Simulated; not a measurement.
# Single-point calculation, with input and output: Sn

System: Sn (P6₃/mmc, 2 atoms in the cell).
Method: DFT, PBE, plane waves, PAW, Ueff = 4 eV on Sn f.

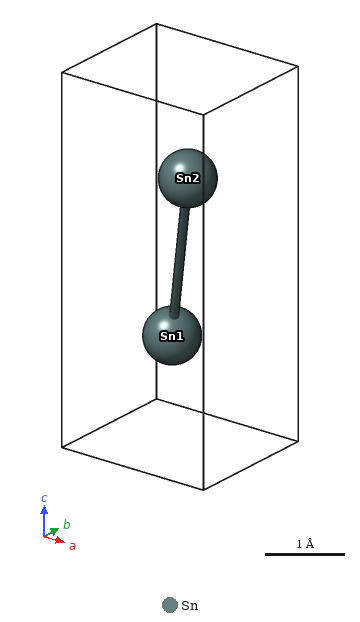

Figure 1. The structure as given in the input (ball-and-stick view of the cell of the calculation, seen slightly off an axis; atoms are numbered from 1 in the order of the input).

## Input file
```yaml
crystal:
  lattice:
    - [3.0251553507, 0.0, 0.0]
    - [-1.5125776754, 2.6198613841, 0.0]
    - [0.0, 0.0, 4.8976165475]
  atoms:
    - { symbol: Sn, position: [0.3333333333, 0.6666666667, 0.25] }
    - { symbol: Sn, position: [0.6666666667, 0.3333333333, 0.75] }
kpoints:
  mp_grid: { grid: [13, 13, 7] }
  band_path:
    path:
      - [0.0, 0.0, 0.0]
      - [0.5, 0.0, 0.0]
      - [0.3333333333, 0.3333333333, 0.0]
      - [0.0, 0.0, 0.0]
      - [0.0, 0.0, 0.5]
      - [0.5, 0.0, 0.5]
      - [0.3333333333, 0.3333333333, 0.5]
      - [0.0, 0.0, 0.5]
      - [0.5, 0.0, 0.5]
    npoints: 8
scf:
  occupations: { method: fermi_dirac, width: 0.05 }
  max_iter: 60
hamiltonian:
  xc: pbe
  pseudopotentials: { kind: paw }
  hubbard: { sites: [{ species: Sn, l: f, u_eff: 4.0 }] }
output:
  forces: true
  stress: true
  eigenvalues: true
  populations: true
```

Machine: 1 thread of Intel Xeon @ 2.50GHz (Skylake/Cascade Lake), 64 GiB of memory available, shared host.

Command:
```bash
dft run input.yaml --threads 1 --pin off --max-ram 2048MiB --backend cpu --events-out ev --progress --plain --runs-dir out
```

## The program's output
```
Error: inconsistent input (hamiltonian.hubbard.sites[].l, hamiltonian.hubbard.sites[].shell): the file of Sn doesn't list 4f, and it can't be added: PBE doesn't bind the shell 4f of the free atom, whose level lies at +1.05 eV. Type an atom or ion with it (hamiltonian.pseudopotentials.projection_atoms), take another file or name another shell
```

## What the run reported

- outcome: refused by the program
- space group (tolerance 0.01 Å): P6₃/mmc (194)

## What went wrong

The input was spoiled on purpose: a U on a shell that isn't there (`hamiltonian.hubbard`). The program refused the input: “inconsistent input (hamiltonian.hubbard.sites[].l, hamiltonian.hubbard.sites[].shell): the file of Sn doesn't list 4f, and it can't be added: PBE doesn't bind the shell 4f of the free atom, whose level lies at +1.05 eV …”

Run time: the run behind this (2 atoms in its input) lasted 0.16 s of wall time on one thread of Intel Xeon Platinum 8259CL (Skylake/Cascade Lake). The machine was shared, so the time is rough. The program was a development build.
